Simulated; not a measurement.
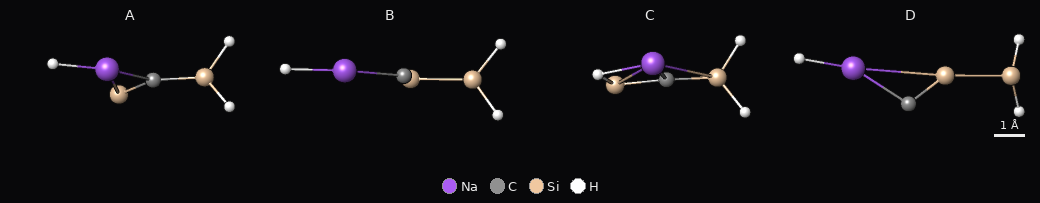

4 geometries from one relaxation of CH3NaSi2, in shuffled order. The picture is a ball-and-stick view, seen at a tilt.



Theory: RKS PBE-D4/def2-SVP. Settings: force threshold 0.03 eV/Å; at most 250 steps.

### Order the frames from highest to lowest energy.

D, B, A, C. They are steps 0, 11, 19, 36, at +117.9 kcal/mol, +96.7 kcal/mol, +42.0 kcal/mol relative to the last. The atom that moves furthest after the best rigid fit is a Si atom (2.50 Å). Largest moves by element: Si 2.50 Å, H 2.26 Å, Na 2.19 Å, C 1.46 Å. Among the contacts that change: H–Si 5.202 → 1.614 Å, Na–Si 5.568 → 3.276 Å, C–Si 3.822 → 1.724 Å, Si–Si 2.332 → 3.453 Å. New bonds form: C–Si (3.82 → 1.72 Å). Bonds break: Si–Si (2.33 → 3.45 Å). Bond angles that change, for instance: Si–Na–H 173.6° → 32.0°, C–Na–H 154.8° → 68.4°, Na–C–Si 111.2° → 91.4°. Among other motions, torsion angles change about C–Na by about 170°. After 35 accepted moves (36 points after the start) the energy has fallen by 117.9 kcal/mol. Largest force component: 2.7 eV/Å at the start, 0.011 eV/Å at the end. The line search rejected the trial step at point 32 of the run, counted from 0.

Timing: the run behind this (7 atoms in its input) took 72 s (wall time) on 2 threads of Arm Neoverse V1. The command was `dft run in.yaml --threads 2 --pin off --events-out ev --progress --plain --max-ram 4352MiB`. The host was shared with other jobs. The program was a development build.
